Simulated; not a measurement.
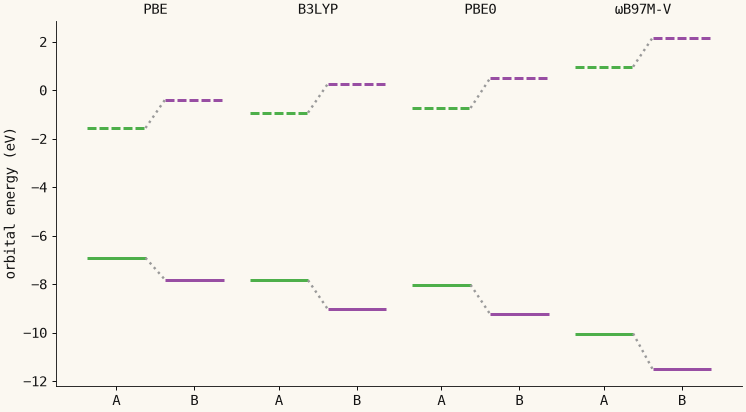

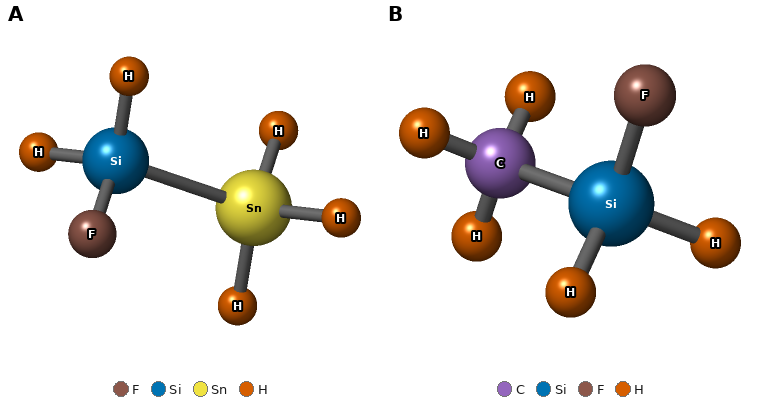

One change: A, SnSiH₅F (SMILES F[SiH2][SnH3]), becomes B, CH₅FSi (SMILES C[SiH2]F). SnH₃ on Si is replaced by CH₃. HOMO (solid) and LUMO (dashed) computed in def2-TZVPP at PBE0-D4/def2-TZVP geometries, both minima by their frequencies, gas phase. Empty levels above zero depend strongly on the basis.

What does the change do to HOMO and LUMO?

Answer. PBE: the HOMO falls by 0.91 eV, the LUMO rises by 1.17 eV, and the separation goes from 5.36 to 7.43 eV. B3LYP: the HOMO falls by 1.18 eV, the LUMO rises by 1.17 eV, and the separation goes from 6.91 to 9.27 eV. PBE0: the HOMO falls by 1.21 eV, the LUMO rises by 1.23 eV, and the separation goes from 7.29 to 9.73 eV. ωB97M-V: the HOMO falls by 1.47 eV, the LUMO rises by 1.20 eV, and the separation goes from 11.00 to 13.68 eV.

Do the functionals agree on the effect?

Answer. They agree on the direction for both levels; the HOMO shift lies between −1.47 and −0.91 eV and the LUMO shift between 1.17 and 1.23 eV, while the separations themselves differ by up to 6.2 eV between functionals.

Known limits of this run: core potentials past krypton; spin-orbit coupling is left out, and with Sn it can shift these values.
